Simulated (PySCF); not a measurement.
# Geometry relaxation of C4H4F2

The run: geometry relaxation of C4H4F2, SMILES FCC1=C(F)C1. Method and program: PBE0-D3(BJ)/def2-SVP geometry optimisation, gas phase (PySCF 2.14.0).

It belongs to a series of runs on one base structure; here: constitutional isomer.

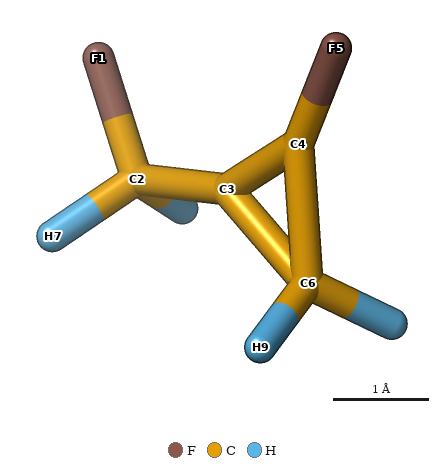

Figure 1. The input geometry (stick view, seen at a tilt; atoms are numbered from 1 in the order of the input).

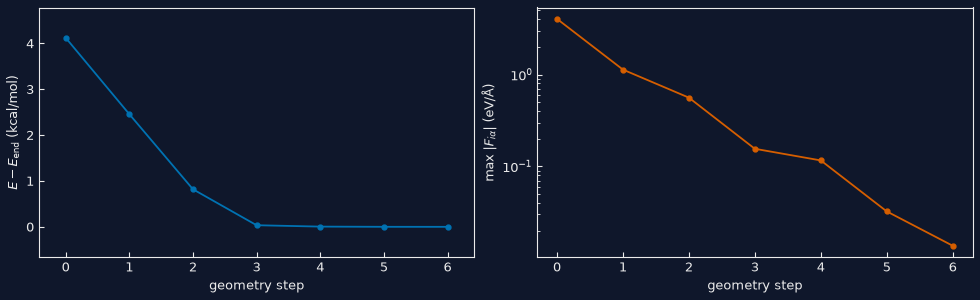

Figure 2. Progress of the relaxation, step by step (steps are counted from 0).

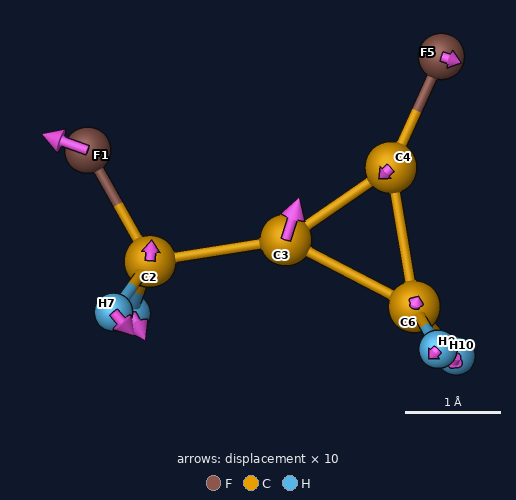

Figure 3. The starting structure with the displacements as pink arrows, magnified 10 times (ball-and-stick view, seen on its broad side). The two geometries are laid on each other by the best rigid fit. After 6 geometry steps the energy has fallen by 4.12 kcal/mol. The largest force component goes from 4 to 0.014 eV/Å. The atom that moves furthest after the best rigid fit is F1 (0.054 Å). Largest moves by element: F 0.054 Å, C 0.049 Å, H 0.035 Å. Among the contacts that change: C3–C4 1.347 → 1.290 Å, C6–H10 1.078 → 1.104 Å, F1–C2 1.344 → 1.366 Å, C4–C6 1.487 → 1.467 Å. Among the angles that change: H7–C2–H8 111.2° → 107.3°, C3–C4–C6 65.3° → 67.7°, F5–C4–C6 145.9° → 143.6°. (Atoms are counted from 1 in the order of the input.)

The input that produced these results follows, with the program's output.

### The input
```
{"job": {"xc": "PBE0", "basis": "def2-SVP", "d3": "d3bj", "grid": 1, "shake": 0.01, "kind": "geom"}, "charge": 0, "multiplicity": 1}
F     -1.823220     1.553460     0.051510
C     -1.466050     0.260130    -0.024610
C     -0.019060     0.128870    -0.005480
C      1.243480     0.595420     0.042020
F      2.042270     1.599980     0.095100
C      1.131250    -0.886490    -0.017970
H     -1.904120    -0.251300     0.835840
H     -1.858050    -0.137800    -0.959980
H      1.335100    -1.473880     0.892660
H      1.368830    -1.409320    -0.930150
```

The first line tells a small driver script what to run in PySCF; the rest is the geometry in Å.

Command:
```bash
OMP_NUM_THREADS=1 python <driver script> task.json out
```

### Log
```
step   0  E = -353.76063334  max force = 0.078669
step   1  E = -353.76328716  max force = 0.022039
step   2  E = -353.76589707  max force = 0.010911
step   3  E = -353.76714680  max force = 0.003029
step   4  E = -353.76719502  max force = 0.002262
step   5  E = -353.76720175  max force = 0.000630
step   6  E = -353.76720260  max force = 0.000266
optimisation converged
```

### Trajectory as extended XYZ (Å, eV, eV/Å), 7 frames, from step=0 to step=6
```
10
Properties=species:S:1:pos:R:3:forces:R:3 step=0 energy=-9626.31715
F    -1.8232    1.5535    0.0515   -0.3611   1.2195   0.0466
C    -1.4661    0.2601   -0.0246    0.1157   0.0294   0.0815
C    -0.0191    0.1289   -0.0055    3.9024   1.1943   0.1737
C     1.2435    0.5954    0.0420   -4.0453  -2.1336  -0.2406
F     2.0423    1.6000    0.0951    0.5970   0.5833   0.0480
C     1.1313   -0.8865   -0.0180    0.1152   0.8078   0.8152
H    -1.9041   -0.2513    0.8358   -0.2087  -0.5328   0.1763
H    -1.8580   -0.1378   -0.9600   -0.2940  -0.5194  -0.3432
H     1.3351   -1.4739    0.8927   -0.0080  -0.1438   0.0076
H     1.3688   -1.4093   -0.9302    0.1869  -0.5048  -0.7650
10
Properties=species:S:1:pos:R:3:forces:R:3 step=1 energy=-9626.38937
F    -1.9485    1.2813    0.0983   -0.0329  -0.2627  -0.0131
C    -1.5038   -0.0171    0.0261   -0.0171   0.0163  -0.0525
C    -0.0274    0.0022    0.0019   -0.5780   0.9997   0.0524
C     0.9970    0.7883   -0.0179    1.1333  -0.6994   0.0197
F     1.5922    1.9527   -0.0160   -0.5006  -0.0931  -0.0044
C     1.3461   -0.6558   -0.0291   -0.0914  -0.0329  -0.1333
H    -1.8938   -0.5787    0.8941    0.0405  -0.0310  -0.0157
H    -1.9085   -0.4805   -0.8932    0.0098  -0.0316   0.0534
H     1.7220   -1.1620    0.8761    0.0112   0.0562   0.0400
H     1.6742   -1.1517   -0.9615    0.0253   0.0785   0.0534
10
Properties=species:S:1:pos:R:3:forces:R:3 step=2 energy=-9626.46039
F    -2.0278    1.2452    0.0955   -0.0039  -0.1025  -0.0116
C    -1.4986   -0.0163    0.0219    0.0663   0.0424  -0.0019
C    -0.0244    0.0682   -0.0016   -0.4542   0.5540   0.0041
C     1.0381    0.8004   -0.0170    0.5522  -0.5611  -0.0161
F     1.6410    1.9559   -0.0109   -0.2285   0.0657  -0.0049
C     1.3245   -0.6511   -0.0312   -0.0276   0.0709   0.0177
H    -1.8488   -0.6031    0.8899    0.0375  -0.0383   0.0142
H    -1.8789   -0.5091   -0.8913    0.0325  -0.0395  -0.0039
H     1.6807   -1.1559    0.8831    0.0087  -0.0204  -0.0083
H     1.6438   -1.1556   -0.9597    0.0169   0.0287   0.0107
10
Properties=species:S:1:pos:R:3:forces:R:3 step=3 energy=-9626.49439
F    -2.1105    1.2073    0.0783   -0.0567  -0.0157   0.0037
C    -1.4873   -0.0066    0.0187    0.0409   0.0044   0.0125
C    -0.0261    0.1508    0.0002   -0.0894  -0.0191  -0.0132
C     1.0813    0.8097   -0.0139    0.0312  -0.1557   0.0566
F     1.6924    1.9586   -0.0102    0.0742   0.1168  -0.0020
C     1.2903   -0.6453   -0.0243    0.0514   0.0419  -0.0464
H    -1.7855   -0.6177    0.8908   -0.0179   0.0176   0.0034
H    -1.8190   -0.5436   -0.8890   -0.0099  -0.0001  -0.0108
H     1.6204   -1.1808    0.8827   -0.0153   0.0416   0.0317
H     1.5936   -1.1538   -0.9545   -0.0085  -0.0317  -0.0355
10
Properties=species:S:1:pos:R:3:forces:R:3 step=4 energy=-9626.49570
F    -2.1307    1.1975    0.0797   -0.0037   0.0048  -0.0008
C    -1.4859   -0.0050    0.0186   -0.0004  -0.0182   0.0074
C    -0.0253    0.1617   -0.0009    0.0200   0.0463  -0.0241
C     1.0908    0.8096   -0.0134   -0.1163  -0.0477   0.0071
F     1.7100    1.9564   -0.0063    0.0499   0.0304  -0.0036
C     1.2869   -0.6446   -0.0285    0.0470   0.0107   0.0209
H    -1.7785   -0.6198    0.8901    0.0009   0.0049   0.0012
H    -1.8121   -0.5458   -0.8893    0.0040  -0.0003  -0.0007
H     1.6096   -1.1711    0.8864    0.0064  -0.0262  -0.0164
H     1.5849   -1.1604   -0.9578   -0.0077  -0.0047   0.0090
10
Properties=species:S:1:pos:R:3:forces:R:3 step=5 energy=-9626.49589
F    -2.1360    1.1949    0.0772    0.0043   0.0064  -0.0018
C    -1.4858   -0.0049    0.0190   -0.0054  -0.0101   0.0033
C    -0.0255    0.1655   -0.0001   -0.0094   0.0045  -0.0074
C     1.0912    0.8110   -0.0123   -0.0324  -0.0078   0.0140
F     1.7148    1.9565   -0.0062    0.0188  -0.0015  -0.0032
C     1.2864   -0.6432   -0.0277    0.0245   0.0076  -0.0093
H    -1.7774   -0.6187    0.8914    0.0050   0.0007   0.0012
H    -1.8093   -0.5484   -0.8884    0.0047  -0.0015   0.0012
H     1.6100   -1.1753    0.8838   -0.0060   0.0004  -0.0001
H     1.5811   -1.1589   -0.9581   -0.0041   0.0013   0.0021
10
Properties=species:S:1:pos:R:3:forces:R:3 step=6 energy=-9626.49591
F    -2.1372    1.1942    0.0758    0.0005  -0.0012  -0.0010
C    -1.4860   -0.0053    0.0196    0.0004   0.0013   0.0008
C    -0.0261    0.1669    0.0002   -0.0053  -0.0024  -0.0083
C     1.0910    0.8117   -0.0117    0.0038   0.0079   0.0137
F     1.7180    1.9558   -0.0053   -0.0009  -0.0107  -0.0022
C     1.2862   -0.6422   -0.0286    0.0035  -0.0004  -0.0066
H    -1.7761   -0.6181    0.8931   -0.0005   0.0014   0.0015
H    -1.8078   -0.5507   -0.8871   -0.0005  -0.0012   0.0020
H     1.6081   -1.1762    0.8822    0.0000   0.0033   0.0010
H     1.5795   -1.1575   -0.9596   -0.0010   0.0020  -0.0009
```

### Results in brief

```json
{"quantity": "outcome", "value": "converged"}
{"quantity": "total energy", "value": "−353.767203 hartree"}
{"quantity": "dipole moment", "value": "2.13 D"}
{"quantity": "point group", "value": "Cs"}
{"quantity": "hardware", "value": "1 CPU thread, shared host"}
{"quantity": "wall time", "value": "25 s"}
{"quantity": "peak memory", "value": "0.42 GiB"}
```

Hardware used: one thread of Arm Neoverse V1. The machine was shared with other jobs.
